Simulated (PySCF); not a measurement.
# C3H7NSi (SMILES [SiH3]NC1C=C1) at 3 levels

Aim: a comparison of 3 runs (SVWN5/pc-0, SVWN5/pc-1, SVWN5/aug-pc-1) of C3H7NSi. Input form: a Python script.

Program for the calculation: PySCF 2.14.0.

### 1 Starting point

C3H7NSi has 12 atoms, charge 0, and is taken as a singlet. As SMILES, `[SiH3]NC1C=C1`. Geometry: relaxed at GFN2-xTB. This is one conformer, not always the lowest.

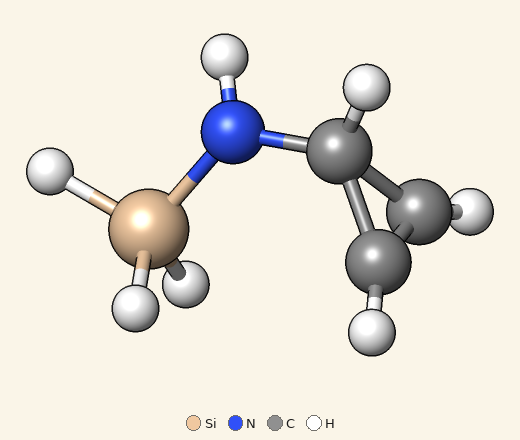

Viewed from a chosen angle; silicon light orange, nitrogen blue, carbon grey, hydrogen white.

### 2 Energy and one-electron properties at SVWN5/pc-0 (run 1)

Contents of run.py:

```python
import numpy
from pyscf import gto, scf, dft, lo

system = gto.M(
    atom='''
Si    -2.742125     0.684799     1.569625
N      0.438587     0.147550     1.937385
C      2.080872    -0.731834    -0.022582
C      1.026102    -1.654928    -2.457627
C      2.178854     0.519505    -2.566702
H     -3.580577     1.448929     4.086571
H     -3.415151     2.655368    -0.277431
H     -3.882102    -1.697125     0.750089
H      1.373604     1.205721     3.220056
H      3.785707    -1.590601     0.748842
H     -0.014400    -3.114647    -3.362465
H      2.750591     2.127284    -3.625799
''',
    unit='bohr',
    max_memory=1860,
    charge=0,
    basis='pc-0',
    verbose=3,
)

ks = dft.RKS(system, xc='svwn')
ks.grids.level = 4
ks.conv_tol = 1e-10
ks.kernel()
if not ks.converged:
    ks = ks.newton().run(ks.mo_coeff, ks.mo_occ)

e_tot = ks.e_tot
print('Final energy', e_tot)
ks.analyze()
quad = ks.quad_moment()
occ = ks.mo_coeff[:, ks.mo_occ > 0]
iaos = lo.vec_lowdin(lo.iao.iao(system, occ), ks.get_ovlp())
c = iaos.T @ ks.get_ovlp() @ occ
pop_iao, q_iao = scf.hf.mulliken_pop(lo.iao.reference_mol(system), (c * ks.mo_occ[ks.mo_occ > 0]) @ c.T, numpy.eye(c.shape[0]), verbose=0)
print('IAO charges', numpy.round(q_iao, 4))
```

Run with:

```bash
OMP_NUM_THREADS=1 python run.py
```

Log:

```text
converged SCF energy = -459.372409845862
Final energy -459.3724098458615
[... 8 lines left out ...]
MO #8   energy= -3.46809929914908  occ= 2
[... 7 lines left out ...]
MO #16  energy= -0.451120968246772 occ= 2
[... 7 lines left out ...]
MO #24  energy= -0.0470212733425726 occ= 0
[... 7 lines left out ...]
MO #32  energy= 0.134708222319995  occ= 0
[... 7 lines left out ...]
MO #40  energy= 0.557939324134677  occ= 0
[... 7 lines left out ...]
MO #48  energy= 0.774778314008041  occ= 0
[... 7 lines left out ...]
MO #56  energy= 1.1831360986376    occ= 0
[... 20 lines left out ...]
Dipole moment(X, Y, Z, Debye):  0.74373,  0.60295, -0.22335
[... 2 lines left out ...]
IAO charges [ 0.4494 -0.609  -0.0526 -0.1747 -0.1763 -0.0483 -0.0854 -0.0598  0.2629
  0.141   0.177   0.1758]
```

It took 7.2 s on 1 thread of Arm Neoverse V2, shared host; peak memory 0.23 GiB.

Atomic charges (e):

```csv
atom,Mulliken,IAO
Si1,+0.376,+0.449
N2,-0.726,-0.609
C3,-0.064,-0.053
C4,-0.147,-0.175
C5,-0.139,-0.176
H6,-0.013,-0.048
H7,-0.057,-0.085
H8,-0.022,-0.060
H9,+0.298,+0.263
H10,+0.200,+0.141
H11,+0.147,+0.177
H12,+0.146,+0.176
```

### 3 The charge distribution at SVWN5/pc-1 (run 2)

Contents of input.py:

```python
import numpy
from pyscf import gto, scf, dft, lo

mol = gto.M(
    atom='''
Si  -1.451070   0.362380   0.830610
N    0.232090   0.078080   1.025220
C    1.101150  -0.387270  -0.011950
C    0.542990  -0.875750  -1.300520
C    1.153000   0.274910  -1.358240
H   -1.894760   0.766740   2.162520
H   -1.807220   1.405160  -0.146810
H   -2.054320  -0.898080   0.396930
H    0.726880   0.638040   1.703980
H    2.003310  -0.841710   0.396270
H   -0.007620  -1.648200  -1.779340
H    1.455550   1.125710  -1.918690
''',
    basis='pc-1',
    max_memory=1860,
    verbose=3,
    charge=0,
)

ks = dft.RKS(mol, xc='svwn')
ks.grids.level = 4
ks.conv_tol = 1e-10
ks.kernel()
if not ks.converged:
    ks = ks.newton().run(ks.mo_coeff, ks.mo_occ)

e_final = ks.e_tot
print(f'total energy: {e_final:.8f} hartree')
dip = ks.dip_moment()
pop, q = ks.mulliken_pop()
quad = ks.quad_moment()
occ = ks.mo_coeff[:, ks.mo_occ > 0]
iaos = lo.vec_lowdin(lo.iao.iao(mol, occ), ks.get_ovlp())
c = iaos.T @ ks.get_ovlp() @ occ
pop_iao, q_iao = scf.hf.mulliken_pop(lo.iao.reference_mol(mol), (c * ks.mo_occ[ks.mo_occ > 0]) @ c.T, numpy.eye(c.shape[0]), verbose=0)
print('IAO charges', numpy.round(q_iao, 4))
```

Run with:

```bash
OMP_NUM_THREADS=1 python input.py
```

Log:

```text
converged SCF energy = -459.944035361847
total energy: -459.94403536 hartree
Dipole moment(X, Y, Z, Debye):  0.92954,  0.48892, -0.37045
[... 125 lines left out ...]
IAO charges [ 0.5941 -0.6454 -0.0306 -0.1728 -0.1732 -0.0882 -0.1303 -0.1037  0.2628
  0.1329  0.1775  0.1769]
```

Wall time 16 s (1 thread of Arm Neoverse V2, shared host); peak memory 0.39 GiB.

Atomic charges (e):

```
atom  Mulliken     IAO
 Si1    +0.407  +0.594
  N2    -0.559  -0.645
  C3    +0.009  -0.031
  C4    -0.094  -0.173
  C5    -0.046  -0.173
  H6    -0.059  -0.088
  H7    -0.077  -0.130
  H8    -0.059  -0.104
  H9    +0.198  +0.263
 H10    +0.122  +0.133
 H11    +0.081  +0.177
 H12    +0.079  +0.177
```

### 4 Energy and one-electron properties at SVWN5/aug-pc-1 (run 3)

Contents of input.py:

```python
# [SiH3]NC1C=C1
import numpy
from pyscf import gto, scf, dft, lo

system = gto.M(
    atom='''
Si  -1.451070   0.362380   0.830610
N    0.232090   0.078080   1.025220
C    1.101150  -0.387270  -0.011950
C    0.542990  -0.875750  -1.300520
C    1.153000   0.274910  -1.358240
H   -1.894760   0.766740   2.162520
H   -1.807220   1.405160  -0.146810
H   -2.054320  -0.898080   0.396930
H    0.726880   0.638040   1.703980
H    2.003310  -0.841710   0.396270
H   -0.007620  -1.648200  -1.779340
H    1.455550   1.125710  -1.918690
''',
    verbose=3,
    basis='aug-pc-1',
    max_memory=1860,
)

mf = dft.RKS(system)
mf.xc = 'svwn'
mf.grids.level = 4
mf.conv_tol = 1e-10
mf.kernel()
if not mf.converged:
    mf = mf.newton().run(mf.mo_coeff, mf.mo_occ)

e_final = mf.e_tot
print('E(%s) = %.9f' % ('SVWN5', e_final))
dip = mf.dip_moment()
pop, q = mf.mulliken_pop()
quad = mf.quad_moment()
occ = mf.mo_coeff[:, mf.mo_occ > 0]
iaos = lo.vec_lowdin(lo.iao.iao(system, occ), mf.get_ovlp())
c = iaos.T @ mf.get_ovlp() @ occ
pop_iao, q_iao = scf.hf.mulliken_pop(lo.iao.reference_mol(system), (c * mf.mo_occ[mf.mo_occ > 0]) @ c.T, numpy.eye(c.shape[0]), verbose=0)
print('IAO charges', numpy.round(q_iao, 4))
```

Run with:

```bash
OMP_NUM_THREADS=1 python input.py
```

Log:

```text
converged SCF energy = -459.953518799525
[... 1 line left out ...]
Dipole moment(X, Y, Z, Debye):  0.93256,  0.40429, -0.48189
[... 198 lines left out ...]
IAO charges [ 0.6015 -0.662  -0.0327 -0.175  -0.1739 -0.0883 -0.1295 -0.1045  0.2697
  0.1357  0.1797  0.1795]
```

Wall time 37 s (1 thread of Arm Neoverse V2, shared host); peak memory 1.4 GiB.

Atomic charges (e):

```
atom  Mulliken     IAO
 Si1    +0.420  +0.602
  N2    -0.959  -0.662
  C3    +0.739  -0.033
  C4    +0.091  -0.175
  C5    -0.131  -0.174
  H6    -0.027  -0.088
  H7    -0.034  -0.130
  H8    -0.046  -0.104
  H9    +0.071  +0.270
 H10    +0.059  +0.136
 H11    -0.126  +0.180
 H12    -0.057  +0.179
```

### 5 Overview of the runs

| run | level | energy (Eh) | dipole moment (D) | HOMO energy (eV) | LUMO energy (eV) | wall time |
| --- | --- | --- | --- | --- | --- | --- |
| 1 | SVWN5/pc-0 | -459.372410 | 0.98 | -4.85 | -1.28 | 7.2 s |
| 2 | SVWN5/pc-1 | -459.944035 | 1.11 | -5.21 | -1.47 | 16 s |
| 3 | SVWN5/aug-pc-1 | -459.953519 | 1.12 | -5.28 | -1.59 | 37 s |

### 6 Outcome

| quantity | value |
| --- | --- |
| run 3: total energy | -459.95352 Eh |
| run 3: dipole moment | 1.12 D |
| run 3: HOMO energy | -5.28 eV |
| run 3: LUMO energy | -1.59 eV |
| run 3: HOMO–LUMO gap | 3.69 eV |

What this shows: The dipole moment (its size) runs from 0.98 D (SVWN5/pc-0) to 1.12 D (SVWN5/aug-pc-1). The HOMO–LUMO gap runs from 3.57 eV (SVWN5/pc-0) to 3.73 eV (SVWN5/pc-1). All runs together took 60 s, the longest 37 s.
